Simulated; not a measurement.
# Band gap of H6PbCNCl3 (CH3NH3PbCl3) from density functionals to GW, part 2 of 2

Aim: the gap of H6PbCNCl3 (CH3NH3PbCl3) at several levels of theory on one structure, with the time that each takes.

Density functionals, hybrids and G0W0, plane waves, PAW. Known limits of the many-body steps: finite bands, screening cutoff and k mesh; no spin-orbit coupling in G0W0.

So far. Step 3 (PBEsol+SOC on the 4×4×4 mesh): Over mesh and listed points the gap is 1.272 eV, from k = (0.500, 0.500, 0.500) to k = (0.500, 0.500, 0.400). The least direct gap found is 1.349 eV, at k = (0.500, 0.500, 0.400). On the 4×4×4 mesh alone the same run gives 1.368 eV, so that mesh misses an edge of PBEsol+SOC: 1.368 − 1.272 = +0.096 eV.

The structure was built from a prototype and need not be the compound's stable phase.

## (5) G0W0@PBEsol, 4×4×4 mesh, 734 empty bands, screening to 150 eV

G0W0 replaces the xc potential by a self-energy built once from the orbitals of the start. Levels are corrected in the window of bands that the input names, at points of the mesh.

This step: G0W0 on PBEsol, plane waves, PAW.

Contents of input.yaml:

```yaml
crystal:
  lattice:
    - [5.582027928, 0.0346817543, 0.0092765605]
    - [0.0346817543, 5.7106052944, -0.0110804417]
    - [0.0092765605, -0.0110804417, 5.5237935284]
  atoms:
    - { symbol: C, position: [0.8997534352, 0.9517575239, 0.999074878] }
    - { symbol: "N", position: [0.1380891441, 0.0603510891, 0.0010184688] }
    - { symbol: H, position: [0.9234559181, 0.7607875493, 0.9946526685] }
    - { symbol: H, position: [0.2371956657, 1.0138683877, 0.8468235856] }
    - { symbol: H, position: [0.8024549966, 0.0098064577, 0.8372042006] }
    - { symbol: H, position: [0.1304264579, 0.2421955577, 0.0044040272] }
    - { symbol: H, position: [0.801970655, 0.0041400868, 0.1637722649] }
    - { symbol: H, position: [0.2363759357, 1.0100344805, 0.1532891702] }
    - { symbol: Pb, position: [0.48373027, 0.4928763417, 0.4997650585] }
    - { symbol: Cl, position: [0.4179772021, 0.5440530184, -0.0003547467] }
    - { symbol: Cl, position: [0.437663249, -0.0126054413, 0.5008884755] }
    - { symbol: Cl, position: [-0.0196179633, 0.4218929459, 0.4991461978] }
kpoints:
  mp_grid: { grid: [4, 4, 4] }
hamiltonian:
  xc: pbesol
scf:
  occupations: { method: fixed }
gw:
  n_empty_bands: 734
  ecut_chi: 150.0
  qp_bands: [v4, c4]
  qp_kpoints: band_edges
  screening: { model: contour_deformation }
```

On the command line:

```bash
dft run input.yaml --threads 3 --pin off --max-ram 92160MiB --backend cuda --events-out ev --progress --plain --runs-dir out --devices 1 --max-vram 13GiB  # rebuilt from the run's record
```

Numbers of over 12 decimals in the logs are rounded to 6 here.

Log:

```text
GPUs: using 1 of 1 available (devices: 1).
[...]
GPU FFT provider: cuFFT
GPU libraries: cuBLAS 13.8.2, cuFFT 12.4.0, cuSOLVER 12.3.4
Crystal: 12 atoms, lattice volume = 176.073 Å³
Basis set: ecut = 420 eV, 3445 PW (Γ)
Bands: 37, of which v1, the nominal top of the filled ones, is band 25 counted from 1 (24 counted from 0)
Symmetry: 1 space group operations
[...]
k-points: 36 of 64 (time reversal used)
[...]
0    29      8.3885    -6.2838    -3.9046   -10.8214  0.7911     9.0312     9.0215  root
[...]
35    26      5.1195    -8.4232    -3.4451   -12.4396  0.8043     5.6956     5.6909  root
    35    27      5.1541    -8.1026    -3.4432   -12.1201  0.8070     5.7332     5.7285  root
    35    28      5.4233    -8.5948    -3.4218   -12.5758  0.8042     5.9870     5.9824  root
    35    29      8.4100    -4.6337    -3.8315    -9.2502  0.8198     9.2047     9.1950  root
[key lines of the parts left out:]
SCF converged after 7 iterations
Free energy (F): -15663.787546 eV
Fermi energy:    2.677895 eV
```

Elapsed: 2.9 min, on 1 × NVIDIA H100 80GB HBM3 (shared by 6 runs) with 3 threads of AMD EPYC 7R13 (Zen 3), shared host; peak memory 5.8 GiB; 5.7 min of CPU time.

Numbers from this step:

```yaml
bands_summed: 759
rpa_eps_infinity_on_this_mesh_eigenvalues: 3.856, 3.981, 4.135
plane_waves_in_the_screening_matrix: 741
g0w0_gap_over_the_corrected_points: 3.854 eV
k_of_the_valence_top: -0.5, -0.5, -0.5
k_of_the_conduction_bottom: -0.5, -0.5, -0.5
starting_gap_on_the_mesh: 2.442 eV
z_at_the_valence_top: 0.7781
z_at_the_conduction_bottom: 0.8043
least_direct_g0w0_gap_over_the_corrected_points: 3.854 eV
```

Over 19 of 36 irreducible mesh points the G0W0 gap is 3.854 eV, direct, at k = (-0.500, -0.500, -0.500). The PBEsol gap of this run on the mesh is 2.442 eV. The two states that bound the G0W0 gap lie that far apart at the start, so the correction of the gap is 3.854 − 2.442 = +1.412 eV.

## (6) Gap and time by level

Each gap is the least one over the points named; times are wall times on shared hosts, not benchmarks. A G0W0 time includes the run's own self-consistent start. Runs with listed points see these and the mesh alone, so an edge that moves elsewhere is missed. Rows marked * are further runs, not shown as steps, whose inputs differ from the G0W0 step on the same start in the columns given; solver thresholds can differ too. Symmetry makes (0.500, 0.500, 0.500) and (-0.500, -0.500, -0.500) one point.

| level | mesh | files, cutoff | bands summed, screening | points | gap (eV) | valence top | conduction bottom | least direct gap (eV) | time |
| --- | --- | --- | --- | --- | --- | --- | --- | --- | --- |
| PBEsol | 4×4×4 | soft_2 PAW, 420 eV | - | mesh and path | 2.425 | (0.500, 0.500, 0.500) | (0.500, 0.500, 0.400) | 2.442 | 4.8 s |
| PBEsol+SOC | 4×4×4 | soft_2 PAW, 420 eV | - | mesh and listed points | 1.272 | (0.500, 0.500, 0.500) | (0.500, 0.500, 0.400) | 1.349 | 5.5 s |
| HSE06 | 4×4×4 | soft_2 PAW, 420 eV | - | mesh and listed points | 3.250 | (0.500, 0.500, 0.500) | (0.500, 0.500, 0.400) | 3.267 | 42 s |
| G0W0@PBEsol* | 4×4×4 | soft_2 PAW, 420 eV | 210, 60 eV | 19 of 36 irreducible mesh points | 3.665 | (-0.500, -0.500, -0.500) | (-0.500, -0.500, -0.500) | 3.665 | 54 s |
| G0W0@PBEsol | 4×4×4 | soft_2 PAW, 420 eV | 759, 150 eV | 19 of 36 irreducible mesh points | 3.854 | (-0.500, -0.500, -0.500) | (-0.500, -0.500, -0.500) | 3.854 | 2.9 min |

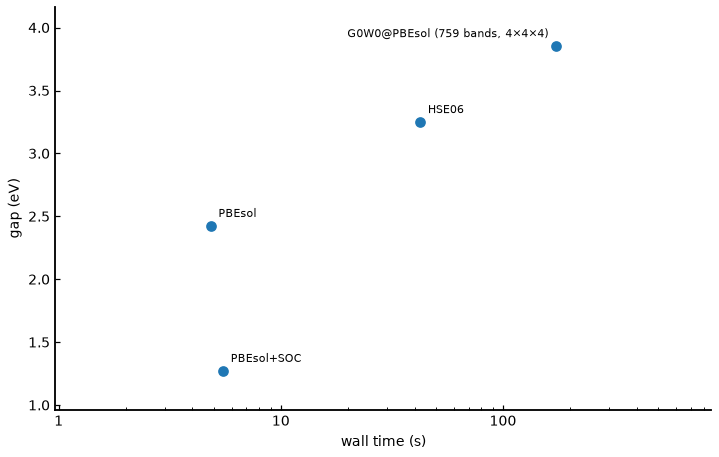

Gap against wall time for the runs shown as steps.

## (7) What came out

```json
{
  "PBEsol, over mesh and path": "2.425 eV",
  "PBEsol+SOC, over mesh and listed points": "1.272 eV",
  "HSE06, over mesh and listed points": "3.250 eV",
  "G0W0@PBEsol (759 bands, 4×4×4), over 19 of 36 irreducible mesh points": "3.854 eV",
  "known limits": "finite bands, screening cutoff and k mesh; no spin-orbit coupling in G0W0"
}
```

The rows run from 1.272 eV (PBEsol+SOC) to 3.854 eV (G0W0@PBEsol (759 bands, 4×4×4)). They differ in bands and screening cutoff of G0W0 and the points over which the gap was sought as well as in level, so only pairs that share these are like for like. PBEsol+SOC against PBEsol: 1.272 − 2.425 = −1.153 eV, with the same mesh, set of files (read in its fully relativistic form for the spin-orbit run) and cutoff, and both edges at the same k points. The spin-orbit run sees mesh and listed points alone, so its gap is an upper bound: the coupling can move an edge off these points, the more so as this crystal has no centre of inversion, and the change over the zone, its sign included where it is small, is not known. HSE06 against PBEsol: 3.250 − 2.425 = +0.825 eV, with the same mesh, files and cutoff, and both edges at the same k points. G0W0@PBEsol (759 bands, 4×4×4) moves the gap of its own start on the mesh by 3.854 − 2.442 = +1.412 eV, between the same two levels. Over mesh and path, PBEsol puts the conduction bottom at k = (0.500, 0.500, 0.400), where no G0W0 correction was computed. The G0W0 gap over the whole zone is therefore not known from this run; at its settings it can only be equal to or under the 3.854 eV found, and no correction is carried over from another point. For the start itself the gap is 2.425 eV over mesh and path and 2.442 eV on the mesh of the G0W0 run. What spin-orbit coupling does to the G0W0 levels was not computed, so no sum with the G0W0 gap is formed. For G0W0@PBEsol: from 210 bands and 60 eV to 759 bands and 150 eV the gap moves by 3.854 − 3.665 = +0.189 eV; bands and screening cutoff rise together, so their parts are not told apart. Two runs can't test a law of convergence, so the limit is not known. The G0W0 runs are scalar-relativistic. No pair of G0W0 runs that differ in the mesh alone is shown (4×4×4 is a supercell whose nearest images lie 22 Å apart), so the error from the mesh is not known here. G0W0 is shown with one set of atomic data (soft_2 PAW), so the error from the files is not known here. Failed or unusable runs of this series, left out of the table: G0W0@HSE06 (4×4×4 mesh, soft_2 PAW files, 420 eV, 341 empty bands) reached its time limit after 2.2 min.

[Paths, hosts, dates, memory and timing lines, banners, echoed tables and standing remarks are left out of the program output.]

[Logs are printed without paths, hosts, clocks, repeated set-up lines and the standing remarks that a program may print on its own settings, such as how far it seeks lower states.]

[Runs of the session that timed out or met a known fault of the program may be left out.]

[Cells called generated may have been cut or substituted from an entry of the Crystallography Open Database or the Materials Project.]

[Hosts, paths, dates, database ids (printed as entryN), source tags and the programs' standing remarks are cut or masked in the printed files.]

[Where an RPA ε∞ is given, it is that of the G0W0 mesh and is not shown converged in it. Names of k-points follow the symmetry that the program found, which can be lower than the space group named. Band edges on a path are those of the sampled points; other points can move an edge, and change direct to indirect where valleys lie close.]

[Hybrid gaps are those of their k-mesh and are not shown converged in it.]
